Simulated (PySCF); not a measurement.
# C$_{3}$H$_{11}$O$_{3}$Si (charge −1): geometry relaxation

C$_{3}$H$_{11}$O$_{3}$Si, charge −1, computed with PBE0-D3(BJ)/ma-def2-SVP geometry optimisation, gas phase (PySCF 2.14.0).

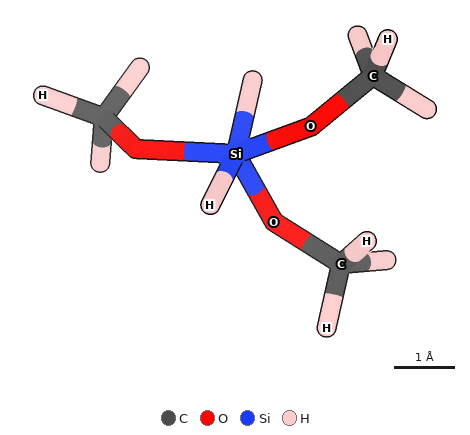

The starting structure (stick view, seen at a tilt).

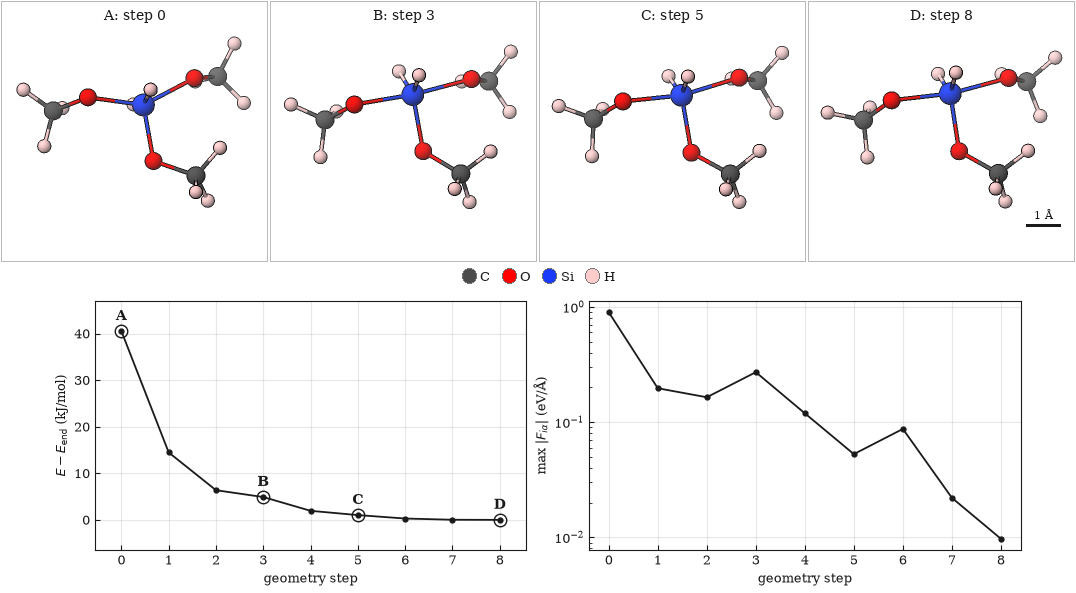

Frames of the relaxation (ball-and-stick view, seen at a tilt) above the curves, on which the letters mark them (steps are counted from 0).

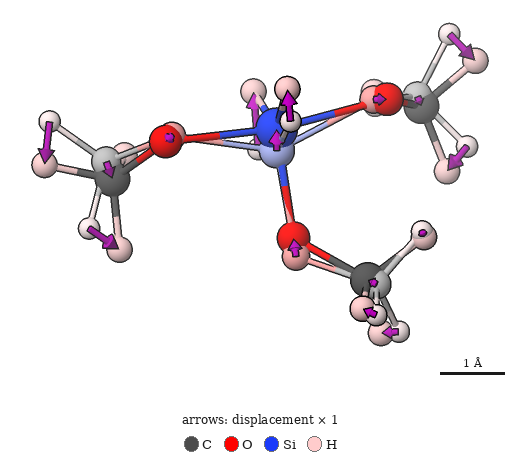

Start (faint) and end (solid) with the displacements as pink arrows, at true length (ball-and-stick view, seen at a tilt). The two geometries are laid on each other by the best rigid fit. The largest move after the best rigid fit is that of H11, 0.95 Å. By element the largest moves are H 0.95 Å, Si 0.36 Å, O 0.30 Å, C 0.29 Å. Distances before and after: Si3–O6 1.727 → 1.815 Å, Si3–O4 1.701 → 1.786 Å, O2–Si3 1.691 → 1.734 Å, Si3–H11 1.548 → 1.532 Å. Among the angles that change: H11–Si3–H18 161.7° → 132.6°, O4–Si3–O6 144.7° → 171.5°, O2–Si3–H11 95.7° → 110.8°. Over 8 geometry steps the energy falls by 40.5 kJ/mol. The largest force component goes from 0.9 to 0.0097 eV/Å. (Atoms are counted from 1 in the order of the input.)

The input and output of the run follow.

Input
```
{"job": {"xc": "PBE0", "basis": "ma-def2-SVP", "d3": "d3bj", "grid": 1, "kind": "geom"}, "charge": -1, "multiplicity": 1}
C      2.132348    -0.801974     0.219010
O      0.801053    -1.109644     0.096145
Si    -0.354289    -0.013148     0.662995
O     -1.718310    -0.924209     1.114879
C     -2.527425    -1.573266     0.223464
O      0.388986     1.544105     0.736726
C      0.641186     2.351575    -0.340843
H      2.640494    -0.920390    -0.751155
H      2.273896     0.226398     0.562874
H      2.623352    -1.472346     0.941491
H     -0.957776     0.304826    -0.726964
H     -2.604642    -1.025755    -0.728128
H     -2.136225    -2.576335    -0.004452
H     -3.537042    -1.682147     0.645633
H      0.495968     3.406577    -0.062868
H      1.679601     2.234174    -0.695680
H     -0.023315     2.121522    -1.187326
H     -0.089405     0.008373     2.146223
```

The first line tells a small driver script what to run in PySCF; the rest is the geometry in Å.

Launched with:
```bash
OMP_NUM_THREADS=1 python <driver script> task.json out
```

The program's output
```
step   0  E = -635.34459376  max force = 0.017479
step   1  E = -635.35451508  max force = 0.003826
step   2  E = -635.35760215  max force = 0.003195
step   3  E = -635.35816063  max force = 0.005276
step   4  E = -635.35928786  max force = 0.002319
step   5  E = -635.35963686  max force = 0.001025
step   6  E = -635.35991765  max force = 0.001696
step   7  E = -635.36001837  max force = 0.000428
step   8  E = -635.36002897  max force = 0.000190
optimisation converged
```

Trajectory as extended XYZ (Å, eV, eV/Å), 6 of the 9 frames kept, from step=0 to step=8
```
18
Properties=species:S:1:pos:R:3:forces:R:3 step=0 energy=-17288.60700
C     2.1324   -0.8020    0.2190    0.0321  -0.3332  -0.0526
O     0.8011   -1.1096    0.0961    0.2629  -0.6641  -0.4577
Si   -0.3543   -0.0132    0.6630   -0.1751   0.3520   0.7944
O    -1.7183   -0.9242    1.1149   -0.8988  -0.5509   0.2186
C    -2.5274   -1.5733    0.2235   -0.0753  -0.0557   0.0228
O     0.3890    1.5441    0.7367    0.3788   0.8763  -0.1333
C     0.6412    2.3516   -0.3408    0.0126   0.0316   0.0718
H     2.6405   -0.9204   -0.7512    0.2575  -0.0153  -0.2040
H     2.2739    0.2264    0.5629    0.2630   0.3825   0.1602
H     2.6233   -1.4724    0.9415    0.2824  -0.1426   0.1915
H    -0.9578    0.3048   -0.7270   -0.2550   0.1863  -0.0007
H    -2.6046   -1.0258   -0.7281   -0.0915   0.1156  -0.3870
H    -2.1362   -2.5763   -0.0044   -0.0267  -0.3608  -0.1532
H    -3.5370   -1.6822    0.6456   -0.3215  -0.1101   0.0173
H     0.4960    3.4066   -0.0629    0.0136   0.3203  -0.0411
H     1.6796    2.2342   -0.6957    0.2737   0.0717  -0.1830
H    -0.0233    2.1215   -1.1873   -0.1947  -0.0257  -0.3498
H    -0.0894    0.0084    2.1462    0.2619  -0.0782   0.4858
18
Properties=species:S:1:pos:R:3:forces:R:3 step=2 energy=-17288.96097
C     2.0779   -0.8281    0.2045   -0.0243   0.0751  -0.0249
O     0.7080   -0.9649    0.0568    0.1224   0.0118  -0.0030
Si   -0.4287    0.1080    0.8039    0.1643  -0.1200   0.0067
O    -1.7142   -1.0833    1.1771    0.0290   0.0468  -0.1438
C    -2.4699   -1.6932    0.2019    0.0660   0.0497   0.0152
O     0.5393    1.6485    0.7405   -0.1168  -0.0678  -0.0939
C     0.7262    2.3712   -0.4138   -0.0476  -0.0582   0.0211
H     2.5940   -0.9953   -0.7654   -0.0336  -0.0146   0.0434
H     2.3647    0.1802    0.5676   -0.0192  -0.0541  -0.0340
H     2.4962   -1.5644    0.9250   -0.0407  -0.0211  -0.0047
H    -1.2654    0.6201   -0.3825   -0.0439   0.0581   0.1389
H    -2.5437   -1.0768   -0.7257   -0.0110  -0.0104   0.0338
H    -2.0551   -2.6796   -0.1058    0.0141   0.0423   0.0026
H    -3.5074   -1.8759    0.5592    0.0287   0.0088  -0.0158
H     0.6347    3.4642   -0.2243    0.0050  -0.0325  -0.0142
H     1.7337    2.2105   -0.8640   -0.0156  -0.0260   0.0025
H    -0.0186    2.1101   -1.2028    0.0162   0.0232   0.0287
H    -0.1549    0.1454    2.2856   -0.0929   0.0890   0.0414
18
Properties=species:S:1:pos:R:3:forces:R:3 step=3 energy=-17288.97617
C     1.9869   -0.8152    0.1700   -0.0387   0.0086  -0.0382
O     0.6117   -0.8190    0.0245    0.2050  -0.2713  -0.0486
Si   -0.4687    0.1858    0.9182    0.0577   0.0263  -0.0982
O    -1.6218   -1.1675    1.1969   -0.0310   0.2450   0.1262
C    -2.3202   -1.7230    0.1564   -0.0039   0.0355  -0.0942
O     0.6159    1.6505    0.7505   -0.2029   0.0515   0.2042
C     0.7516    2.2906   -0.4532   -0.0796  -0.0215  -0.0782
H     2.4752   -1.0827   -0.7894   -0.0208  -0.0021   0.0055
H     2.3752    0.1712    0.4889   -0.0084   0.0146  -0.0127
H     2.3252   -1.5620    0.9224   -0.0194   0.0121  -0.0150
H    -1.4862    0.8595    0.0019    0.0261   0.0024  -0.0272
H    -2.4306   -1.0192   -0.7050   -0.0232  -0.0424   0.0340
H    -1.8379   -2.6407   -0.2487    0.0312   0.0164  -0.0100
H    -3.3511   -2.0087    0.4658    0.0382  -0.0122   0.0179
H     0.7632    3.3976   -0.3311    0.0198  -0.0271   0.0221
H     1.6925    2.0243   -0.9918   -0.0092  -0.0405   0.0194
H    -0.0853    2.0564   -1.1554    0.0396   0.0375   0.0218
H    -0.2860    0.3028    2.4061    0.0195  -0.0328  -0.0288
18
Properties=species:S:1:pos:R:3:forces:R:3 step=5 energy=-17289.01634
C     2.0060   -0.8136    0.1992    0.0288   0.0150   0.0128
O     0.6333   -0.8824    0.0672   -0.0488  -0.0050   0.0351
Si   -0.4758    0.1750    0.8793    0.0243  -0.0138   0.0527
O    -1.6952   -1.0944    1.1917    0.0047  -0.0105  -0.0455
C    -2.3484   -1.7093    0.1518   -0.0010  -0.0092   0.0031
O     0.5548    1.6629    0.7662   -0.0029   0.0041  -0.0447
C     0.7480    2.2981   -0.4355    0.0062   0.0082   0.0110
H     2.5003   -1.0690   -0.7604   -0.0080  -0.0035  -0.0057
H     2.3538    0.1925    0.5054   -0.0073  -0.0093  -0.0103
H     2.3825   -1.5351    0.9573    0.0024   0.0046  -0.0016
H    -1.4159    0.7906   -0.1598   -0.0043   0.0250  -0.0139
H    -2.5280   -1.0184   -0.7061   -0.0058   0.0122   0.0031
H    -1.7856   -2.5770   -0.2577    0.0157   0.0042  -0.0058
H    -3.3422   -2.0860    0.4767    0.0070  -0.0099   0.0029
H     0.8505    3.3962   -0.2960    0.0104  -0.0040   0.0019
H     1.6667    1.9573   -0.9682    0.0001  -0.0135  -0.0013
H    -0.0995    2.1366   -1.1421   -0.0094   0.0061   0.0054
H    -0.2895    0.2795    2.3700   -0.0121  -0.0005   0.0009
18
Properties=species:S:1:pos:R:3:forces:R:3 step=6 energy=-17289.02398
C     1.9536   -0.7967    0.2066   -0.0036   0.0155   0.0208
O     0.5766   -0.8788    0.1379    0.0872  -0.0020  -0.0173
Si   -0.5228    0.2069    0.9231    0.0046  -0.0468  -0.0822
O    -1.7244   -1.0906    1.1739   -0.0190   0.0233   0.0049
C    -2.2788   -1.7258    0.0888   -0.0151   0.0216   0.0267
O     0.5650    1.6549    0.7955    0.0032   0.0165  -0.0070
C     0.7757    2.2615   -0.4181   -0.0321   0.0090   0.0375
H     2.4089   -1.0802   -0.7641   -0.0049  -0.0066  -0.0171
H     2.3040    0.2198    0.4697    0.0118  -0.0259  -0.0078
H     2.3643   -1.4913    0.9712    0.0111  -0.0140  -0.0004
H    -1.4588    0.8762   -0.0876   -0.0202  -0.0150   0.0061
H    -2.5851   -1.0090   -0.7109   -0.0089  -0.0045  -0.0090
H    -1.5846   -2.4506   -0.3905    0.0075   0.0084   0.0216
H    -3.1891   -2.2855    0.3906   -0.0094  -0.0067  -0.0155
H     1.0546    3.3281   -0.2831    0.0034   0.0066  -0.0088
H     1.5921    1.7892   -1.0143   -0.0047   0.0012   0.0071
H    -0.1333    2.2370   -1.0644    0.0080   0.0104  -0.0061
H    -0.4002    0.3396    2.4135   -0.0189   0.0091   0.0465
18
Properties=species:S:1:pos:R:3:forces:R:3 step=8 energy=-17289.02701
C     1.9770   -0.8040    0.2102    0.0015   0.0036  -0.0031
O     0.6009   -0.8905    0.1406    0.0002   0.0056   0.0058
Si   -0.5146    0.1925    0.9080    0.0074  -0.0097   0.0047
O    -1.7266   -1.0942    1.1646   -0.0034  -0.0004  -0.0062
C    -2.2938   -1.7302    0.0873    0.0041   0.0026   0.0052
O     0.5556    1.6546    0.7962   -0.0003  -0.0056  -0.0030
C     0.7604    2.2869   -0.4043    0.0007  -0.0020   0.0044
H     2.4315   -1.0775   -0.7644   -0.0011   0.0008  -0.0002
H     2.3265    0.2107    0.4804    0.0001  -0.0014  -0.0014
H     2.3918   -1.5054    0.9669    0.0000   0.0004  -0.0030
H    -1.4403    0.8428   -0.1243   -0.0077   0.0018  -0.0059
H    -2.5831   -1.0186   -0.7235    0.0024  -0.0005  -0.0001
H    -1.6129   -2.4761   -0.3783   -0.0006  -0.0013  -0.0016
H    -3.2171   -2.2675    0.3913    0.0011   0.0010  -0.0001
H     1.0263    3.3546   -0.2504   -0.0001  -0.0004   0.0018
H     1.5845    1.8359   -1.0064    0.0005   0.0012  -0.0007
H    -0.1454    2.2639   -1.0551    0.0010   0.0018   0.0005
H    -0.4024    0.3258    2.4023   -0.0058   0.0026   0.0027
```

Results in brief

| quantity | value |
| --- | --- |
| outcome | converged |
| total energy | −635.360029 hartree |
| point group | C1 |
| hardware | 1 CPU thread, shared host |
| wall time | 2 min |
| peak memory | 0.76 GiB |

Hardware used: one thread of Arm Neoverse V2. The machine was shared with other jobs.
